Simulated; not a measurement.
**Molecular dynamics of SnH$_{4}$O$_{2}$ (part 1 of 3)**

- system: SnH$_{4}$O$_{2}$
- method: RKS LDA/def2-SVP

It belongs to a series of runs on one base structure; here: dynamics from the highest image of the converged band.

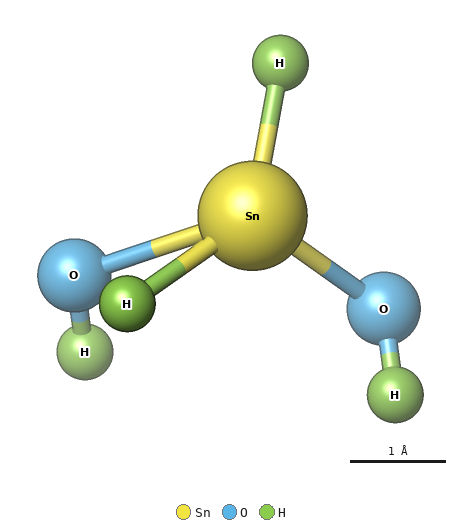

*The starting structure (ball-and-stick view, seen at a tilt). Sticks mark near contacts.*

Bond lengths as drawn: H–O 0.98 Å, H–Sn 1.73 to 1.76 Å and O–Sn 1.99 to 2.13 Å.

### Summary

- outcome: finished
- mean temperature over the second half: 1246 K
- trajectory: 200 steps, 100 fs
- ensemble: nve
- temperature in the input: 100.0 K
- time step: 0.5 fs
- potential energy (last step): −9947.1184 eV
- mean-field energy (last step): −9947.1184 eV
- largest force (length of the vector) (last step): 4.632 eV/Å
- hardware: 1 thread of Arm Neoverse V1, 24 GiB of memory available, shared host
- wall time: 4 min
- peak memory: 0.14 GiB

### Notes

So short a trajectory is not equilibrated.

### Input file
```yaml
crystal:
  periodic: [false, false, false]
  atoms:
    - { symbol: Sn, position_ang: [0.187267, 0.066638, -0.265342] }
    - { symbol: O, position_ang: [0.846878, 0.26723, 1.75306] }
    - { symbol: H, position_ang: [0.524661, -0.48426, 2.298277] }
    - { symbol: H, position_ang: [1.725062, -0.307859, 0.503217] }
    - { symbol: H, position_ang: [-0.767745, 1.459018, -0.639311] }
    - { symbol: O, position_ang: [-1.244932, -1.313789, -0.22498] }
    - { symbol: H, position_ang: [-0.862991, -2.212978, -0.228022] }
basis:
  gaussian: { orbitals: def2-SVP }
hamiltonian:
  xc: lda
md:
  timestep: 0.5
  n_steps: 200
  ensemble: nve
  temperature: 100.0
  initial_velocities: maxwell_boltzmann
  seed: 9043
```

Command:
```bash
dft run input.yaml --threads 1 --pin off --max-ram 2048MiB --backend cpu --events-out ev --progress --plain --runs-dir out
```

### Output
```
Engine: dft, aarch64-unknown-linux-gnu
Functional definition: SPW92
  exchange = slater_x
  correlation = pw_c
809 factors; their error is unknown
mean field evaluation 1: about -9933.5531 eV, gradient 8.2e1 eV
mean field evaluation 2: about -9785.7141 eV, gradient 2.3e2 eV
mean field evaluation 4: about -9936.1610 eV, gradient 6.7e1 eV
mean field evaluation 8: about -9946.4807 eV, gradient 5.2e-1 eV
mean field evaluation 16: about -9946.4677 eV, gradient 7.0e-4 eV
mean field -9946.46767097 eV, -365.5259449501 hartree, gradient 2.4e-5 eV, S^2 0.000000; 0 other end points of the search recorded, 0 dependent functions left out
the calculation of the forces begins
reference -9946.46770604 eV, -365.5259462390 hartree; 21, 21 occupied and 53, 53 virtual orbitals, 809 factors
md step     0: t =     0.00 fs  T =   100.0 K  F+E_penalty+E_count = -9946.46767097 eV  E_kin = 0.064630 eV  conserved = -9946.40304097 eV  (28 SCF iters)
these checks for a lower state are left out or cut short: starts, cluster_reference, orbital_swaps, neighbouring_geometries, increment
809 factors; their error is unknown
mean field -9946.46670110 eV, -365.5259093081 hartree, gradient 1.6e-5 eV, S^2 0.000000; 0 other end points of the search recorded, 0 dependent functions left out
the calculation of the forces begins
reference -9946.46673611 eV, -365.5259105948 hartree; 21, 21 occupied and 53, 53 virtual orbitals, 809 factors
md step     1: t =     0.50 fs  T =    98.5 K  F+E_penalty+E_count = -9946.46670110 eV  E_kin = 0.063685 eV  conserved = -9946.40301604 eV  (29 SCF iters)
[... from here on the SCF iterations and repeated set-up lines of each step are left out, up to the last step ...]
md step     2: t =     1.00 fs  T =    94.7 K  F+E_penalty+E_count = -9946.46418525 eV  E_kin = 0.061235 eV  conserved = -9946.40294976 eV  (29 SCF iters)
md step     3: t =     1.50 fs  T =    90.2 K  F+E_penalty+E_count = -9946.46115049 eV  E_kin = 0.058278 eV  conserved = -9946.40287287 eV  (28 SCF iters)
md step     4: t =     2.00 fs  T =    86.6 K  F+E_penalty+E_count = -9946.45878469 eV  E_kin = 0.055962 eV  conserved = -9946.40282300 eV  (29 SCF iters)
md step     5: t =     2.50 fs  T =    85.2 K  F+E_penalty+E_count = -9946.45785790 eV  E_kin = 0.055034 eV  conserved = -9946.40282400 eV  (29 SCF iters)
md step     6: t =     3.00 fs  T =    85.9 K  F+E_penalty+E_count = -9946.45836421 eV  E_kin = 0.055494 eV  conserved = -9946.40287034 eV  (29 SCF iters)
md step     7: t =     3.50 fs  T =    87.7 K  F+E_penalty+E_count = -9946.45960272 eV  E_kin = 0.056671 eV  conserved = -9946.40293165 eV  (29 SCF iters)
md step     8: t =     4.00 fs  T =    89.2 K  F+E_penalty+E_count = -9946.46064048 eV  E_kin = 0.057670 eV  conserved = -9946.40297052 eV  (29 SCF iters)
md step     9: t =     4.50 fs  T =    89.6 K  F+E_penalty+E_count = -9946.46088063 eV  E_kin = 0.057917 eV  conserved = -9946.40296396 eV  (29 SCF iters)
md step    10: t =     5.00 fs  T =    89.0 K  F+E_penalty+E_count = -9946.46042426 eV  E_kin = 0.057512 eV  conserved = -9946.40291200 eV  (29 SCF iters)
md step    11: t =     5.50 fs  T =    88.6 K  F+E_penalty+E_count = -9946.46007837 eV  E_kin = 0.057244 eV  conserved = -9946.40283407 eV  (29 SCF iters)
md step    12: t =     6.00 fs  T =    90.2 K  F+E_penalty+E_count = -9946.46105970 eV  E_kin = 0.058302 eV  conserved = -9946.40275751 eV  (29 SCF iters)
md step    13: t =     6.50 fs  T =    95.7 K  F+E_penalty+E_count = -9946.46456877 eV  E_kin = 0.061863 eV  conserved = -9946.40270569 eV  (28 SCF iters)
md step    14: t =     7.00 fs  T =   106.4 K  F+E_penalty+E_count = -9946.47142430 eV  E_kin = 0.068736 eV  conserved = -9946.40268859 eV  (29 SCF iters)
md step    15: t =     7.50 fs  T =   122.5 K  F+E_penalty+E_count = -9946.48189989 eV  E_kin = 0.079200 eV  conserved = -9946.40269998 eV  (29 SCF iters)
md step    16: t =     8.00 fs  T =   144.1 K  F+E_penalty+E_count = -9946.49582271 eV  E_kin = 0.093104 eV  conserved = -9946.40271831 eV  (29 SCF iters)
md step    17: t =     8.50 fs  T =   170.5 K  F+E_penalty+E_count = -9946.51291703 eV  E_kin = 0.110205 eV  conserved = -9946.40271246 eV  (29 SCF iters)
md step    18: t =     9.00 fs  T =   202.1 K  F+E_penalty+E_count = -9946.53329413 eV  E_kin = 0.130642 eV  conserved = -9946.40265249 eV  (29 SCF iters)
md step    19: t =     9.50 fs  T =   240.4 K  F+E_penalty+E_count = -9946.55791748 eV  E_kin = 0.155395 eV  conserved = -9946.40252270 eV  (28 SCF iters)
md step    20: t =    10.00 fs  T =   288.6 K  F+E_penalty+E_count = -9946.58884262 eV  E_kin = 0.186511 eV  conserved = -9946.40233163 eV  (30 SCF iters)
md step    21: t =    10.50 fs  T =   351.2 K  F+E_penalty+E_count = -9946.62908623 eV  E_kin = 0.226973 eV  conserved = -9946.40211291 eV  (30 SCF iters)
md step    22: t =    11.00 fs  T =   433.6 K  F+E_penalty+E_count = -9946.68212284 eV  E_kin = 0.280206 eV  conserved = -9946.40191692 eV  (29 SCF iters)
md step    23: t =    11.50 fs  T =   540.5 K  F+E_penalty+E_count = -9946.75114924 eV  E_kin = 0.349345 eV  conserved = -9946.40180415 eV  (29 SCF iters)
md step    24: t =    12.00 fs  T =   675.2 K  F+E_penalty+E_count = -9946.83823027 eV  E_kin = 0.436368 eV  conserved = -9946.40186181 eV  (28 SCF iters)
md step    25: t =    12.50 fs  T =   836.9 K  F+E_penalty+E_count = -9946.94311822 eV  E_kin = 0.540864 eV  conserved = -9946.40225416 eV  (27 SCF iters)
md step    26: t =    13.00 fs  T =  1017.8 K  F+E_penalty+E_count = -9947.06106506 eV  E_kin = 0.657780 eV  conserved = -9946.40328491 eV  (29 SCF iters)
md step    27: t =    13.50 fs  T =  1196.9 K  F+E_penalty+E_count = -9947.17891263 eV  E_kin = 0.773566 eV  conserved = -9946.40534678 eV  (29 SCF iters)
md step    28: t =    14.00 fs  T =  1333.9 K  F+E_penalty+E_count = -9947.27059160 eV  E_kin = 0.862127 eV  conserved = -9946.40846450 eV  (29 SCF iters)
md step    29: t =    14.50 fs  T =  1373.9 K  F+E_penalty+E_count = -9947.29911344 eV  E_kin = 0.887967 eV  conserved = -9946.41114625 eV  (28 SCF iters)
md step    30: t =    15.00 fs  T =  1285.4 K  F+E_penalty+E_count = -9947.24040631 eV  E_kin = 0.830731 eV  conserved = -9946.40967570 eV  (27 SCF iters)
md step    31: t =    15.50 fs  T =  1131.2 K  F+E_penalty+E_count = -9947.13312375 eV  E_kin = 0.731114 eV  conserved = -9946.40200973 eV  (27 SCF iters)
md step    32: t =    16.00 fs  T =  1081.7 K  F+E_penalty+E_count = -9947.09464063 eV  E_kin = 0.699125 eV  conserved = -9946.39551514 eV  (27 SCF iters)
md step    33: t =    16.50 fs  T =  1260.0 K  F+E_penalty+E_count = -9947.21423500 eV  E_kin = 0.814360 eV  conserved = -9946.39987500 eV  (27 SCF iters)
md step    34: t =    17.00 fs  T =  1579.8 K  F+E_penalty+E_count = -9947.43072063 eV  E_kin = 1.021052 eV  conserved = -9946.40966888 eV  (27 SCF iters)
md step    35: t =    17.50 fs  T =  1837.4 K  F+E_penalty+E_count = -9947.60178639 eV  E_kin = 1.187519 eV  conserved = -9946.41426696 eV  (27 SCF iters)
md step    36: t =    18.00 fs  T =  1912.0 K  F+E_penalty+E_count = -9947.64843664 eV  E_kin = 1.235754 eV  conserved = -9946.41268289 eV  (27 SCF iters)
md step    37: t =    18.50 fs  T =  1813.7 K  F+E_penalty+E_count = -9947.58105525 eV  E_kin = 1.172173 eV  conserved = -9946.40888245 eV  (29 SCF iters)
md step    38: t =    19.00 fs  T =  1614.3 K  F+E_penalty+E_count = -9947.44884543 eV  E_kin = 1.043350 eV  conserved = -9946.40549512 eV  (29 SCF iters)
md step    39: t =    19.50 fs  T =  1387.4 K  F+E_penalty+E_count = -9947.29992567 eV  E_kin = 0.896706 eV  conserved = -9946.40321987 eV  (28 SCF iters)
md step    40: t =    20.00 fs  T =  1185.7 K  F+E_penalty+E_count = -9947.16823303 eV  E_kin = 0.766330 eV  conserved = -9946.40190277 eV  (28 SCF iters)
md step    41: t =    20.50 fs  T =  1041.2 K  F+E_penalty+E_count = -9947.07415568 eV  E_kin = 0.672944 eV  conserved = -9946.40121163 eV  (29 SCF iters)
md step    42: t =    21.00 fs  T =   971.5 K  F+E_penalty+E_count = -9947.02876770 eV  E_kin = 0.627893 eV  conserved = -9946.40087424 eV  (29 SCF iters)
md step    43: t =    21.50 fs  T =   985.4 K  F+E_penalty+E_count = -9947.03762194 eV  E_kin = 0.636876 eV  conserved = -9946.40074616 eV  (29 SCF iters)
md step    44: t =    22.00 fs  T =  1086.2 K  F+E_penalty+E_count = -9947.10281985 eV  E_kin = 0.701985 eV  conserved = -9946.40083483 eV  (29 SCF iters)
md step    45: t =    22.50 fs  T =  1271.2 K  F+E_penalty+E_count = -9947.22288998 eV  E_kin = 0.821573 eV  conserved = -9946.40131693 eV  (29 SCF iters)
md step    46: t =    23.00 fs  T =  1528.2 K  F+E_penalty+E_count = -9947.39020411 eV  E_kin = 0.987653 eV  conserved = -9946.40255069 eV  (29 SCF iters)
md step    47: t =    23.50 fs  T =  1827.0 K  F+E_penalty+E_count = -9947.58585786 eV  E_kin = 1.180806 eV  conserved = -9946.40505231 eV  (29 SCF iters)
md step    48: t =    24.00 fs  T =  2109.7 K  F+E_penalty+E_count = -9947.77276236 eV  E_kin = 1.363482 eV  conserved = -9946.40928024 eV  (28 SCF iters)
md step    49: t =    24.50 fs  T =  2284.6 K  F+E_penalty+E_count = -9947.89122363 eV  E_kin = 1.476511 eV  conserved = -9946.41471268 eV  (27 SCF iters)
md step    50: t =    25.00 fs  T =  2249.9 K  F+E_penalty+E_count = -9947.87185237 eV  E_kin = 1.454090 eV  conserved = -9946.41776219 eV  (27 SCF iters)
md step    51: t =    25.50 fs  T =  1983.2 K  F+E_penalty+E_count = -9947.69317090 eV  E_kin = 1.281730 eV  conserved = -9946.41144137 eV  (27 SCF iters)
md step    52: t =    26.00 fs  T =  1665.3 K  F+E_penalty+E_count = -9947.47248946 eV  E_kin = 1.076255 eV  conserved = -9946.39623418 eV  (27 SCF iters)
md step    53: t =    26.50 fs  T =  1610.0 K  F+E_penalty+E_count = -9947.43199222 eV  E_kin = 1.040572 eV  conserved = -9946.39142027 eV  (26 SCF iters)
md step    54: t =    27.00 fs  T =  1905.8 K  F+E_penalty+E_count = -9947.63675009 eV  E_kin = 1.231717 eV  conserved = -9946.40503260 eV  (26 SCF iters)
md step    55: t =    27.50 fs  T =  2287.7 K  F+E_penalty+E_count = -9947.89567408 eV  E_kin = 1.478558 eV  conserved = -9946.41711575 eV  (27 SCF iters)
md step    56: t =    28.00 fs  T =  2475.0 K  F+E_penalty+E_count = -9948.01717297 eV  E_kin = 1.599618 eV  conserved = -9946.41755495 eV  (27 SCF iters)
md step    57: t =    28.50 fs  T =  2407.6 K  F+E_penalty+E_count = -9947.96822595 eV  E_kin = 1.556040 eV  conserved = -9946.41218594 eV  (27 SCF iters)
md step    58: t =    29.00 fs  T =  2174.4 K  F+E_penalty+E_count = -9947.81217181 eV  E_kin = 1.405326 eV  conserved = -9946.40684618 eV  (28 SCF iters)
md step    59: t =    29.50 fs  T =  1887.5 K  F+E_penalty+E_count = -9947.62323230 eV  E_kin = 1.219908 eV  conserved = -9946.40332476 eV  (27 SCF iters)
md step    60: t =    30.00 fs  T =  1628.3 K  F+E_penalty+E_count = -9947.45383076 eV  E_kin = 1.052401 eV  conserved = -9946.40143009 eV  (27 SCF iters)
md step    61: t =    30.50 fs  T =  1443.6 K  F+E_penalty+E_count = -9947.33356490 eV  E_kin = 0.933003 eV  conserved = -9946.40056197 eV  (27 SCF iters)
md step    62: t =    31.00 fs  T =  1355.9 K  F+E_penalty+E_count = -9947.27659275 eV  E_kin = 0.876335 eV  conserved = -9946.40025799 eV  (27 SCF iters)
md step    63: t =    31.50 fs  T =  1373.6 K  F+E_penalty+E_count = -9947.28804334 eV  E_kin = 0.887725 eV  conserved = -9946.40031794 eV  (28 SCF iters)
md step    64: t =    32.00 fs  T =  1494.8 K  F+E_penalty+E_count = -9947.36689023 eV  E_kin = 0.966067 eV  conserved = -9946.40082356 eV  (27 SCF iters)
md step    65: t =    32.50 fs  T =  1706.1 K  F+E_penalty+E_count = -9947.50477860 eV  E_kin = 1.102640 eV  conserved = -9946.40213894 eV  (26 SCF iters)
md step    66: t =    33.00 fs  T =  1974.3 K  F+E_penalty+E_count = -9947.68086705 eV  E_kin = 1.275993 eV  conserved = -9946.40487419 eV  (26 SCF iters)
md step    67: t =    33.50 fs  T =  2234.5 K  F+E_penalty+E_count = -9947.85375645 eV  E_kin = 1.444171 eV  conserved = -9946.40958568 eV  (27 SCF iters)
md step    68: t =    34.00 fs  T =  2383.7 K  F+E_penalty+E_count = -9947.95618270 eV  E_kin = 1.540578 eV  conserved = -9946.41560447 eV  (27 SCF iters)
md step    69: t =    34.50 fs  T =  2309.4 K  F+E_penalty+E_count = -9947.91110945 eV  E_kin = 1.492539 eV  conserved = -9946.41857082 eV  (27 SCF iters)
md step    70: t =    35.00 fs  T =  1996.2 K  F+E_penalty+E_count = -9947.70084348 eV  E_kin = 1.290148 eV  conserved = -9946.41069579 eV  (26 SCF iters)
md step    71: t =    35.50 fs  T =  1657.3 K  F+E_penalty+E_count = -9947.46565195 eV  E_kin = 1.071096 eV  conserved = -9946.39455619 eV  (26 SCF iters)
md step    72: t =    36.00 fs  T =  1618.6 K  F+E_penalty+E_count = -9947.43840836 eV  E_kin = 1.046083 eV  conserved = -9946.39232541 eV  (27 SCF iters)
md step    73: t =    36.50 fs  T =  1921.8 K  F+E_penalty+E_count = -9947.64974407 eV  E_kin = 1.242053 eV  conserved = -9946.40769138 eV  (27 SCF iters)
md step    74: t =    37.00 fs  T =  2265.9 K  F+E_penalty+E_count = -9947.88248957 eV  E_kin = 1.464465 eV  conserved = -9946.41802505 eV  (27 SCF iters)
md step    75: t =    37.50 fs  T =  2395.4 K  F+E_penalty+E_count = -9947.96466047 eV  E_kin = 1.548125 eV  conserved = -9946.41653579 eV  (27 SCF iters)
md step    76: t =    38.00 fs  T =  2288.6 K  F+E_penalty+E_count = -9947.88987410 eV  E_kin = 1.479104 eV  conserved = -9946.41077053 eV  (27 SCF iters)
md step    77: t =    38.50 fs  T =  2045.9 K  F+E_penalty+E_count = -9947.72830960 eV  E_kin = 1.322247 eV  conserved = -9946.40606242 eV  (28 SCF iters)
md step    78: t =    39.00 fs  T =  1767.4 K  F+E_penalty+E_count = -9947.54562329 eV  E_kin = 1.142245 eV  conserved = -9946.40337867 eV  (27 SCF iters)
md step    79: t =    39.50 fs  T =  1516.1 K  F+E_penalty+E_count = -9947.38190571 eV  E_kin = 0.979875 eV  conserved = -9946.40203092 eV  (27 SCF iters)
md step    80: t =    40.00 fs  T =  1326.1 K  F+E_penalty+E_count = -9947.25833805 eV  E_kin = 0.857040 eV  conserved = -9946.40129788 eV  (27 SCF iters)
md step    81: t =    40.50 fs  T =  1216.1 K  F+E_penalty+E_count = -9947.18677424 eV  E_kin = 0.785936 eV  conserved = -9946.40083788 eV  (28 SCF iters)
md step    82: t =    41.00 fs  T =  1197.5 K  F+E_penalty+E_count = -9947.17458886 eV  E_kin = 0.773953 eV  conserved = -9946.40063606 eV  (28 SCF iters)
md step    83: t =    41.50 fs  T =  1274.9 K  F+E_penalty+E_count = -9947.22483424 eV  E_kin = 0.823941 eV  conserved = -9946.40089337 eV  (29 SCF iters)
md step    84: t =    42.00 fs  T =  1440.8 K  F+E_penalty+E_count = -9947.33318473 eV  E_kin = 0.931201 eV  conserved = -9946.40198403 eV  (28 SCF iters)
md step    85: t =    42.50 fs  T =  1668.0 K  F+E_penalty+E_count = -9947.48248593 eV  E_kin = 1.078048 eV  conserved = -9946.40443837 eV  (27 SCF iters)
md step    86: t =    43.00 fs  T =  1898.4 K  F+E_penalty+E_count = -9947.63566228 eV  E_kin = 1.226907 eV  conserved = -9946.40875545 eV  (27 SCF iters)
md step    87: t =    43.50 fs  T =  2036.7 K  F+E_penalty+E_count = -9947.73084621 eV  E_kin = 1.316304 eV  conserved = -9946.41454190 eV  (26 SCF iters)
```
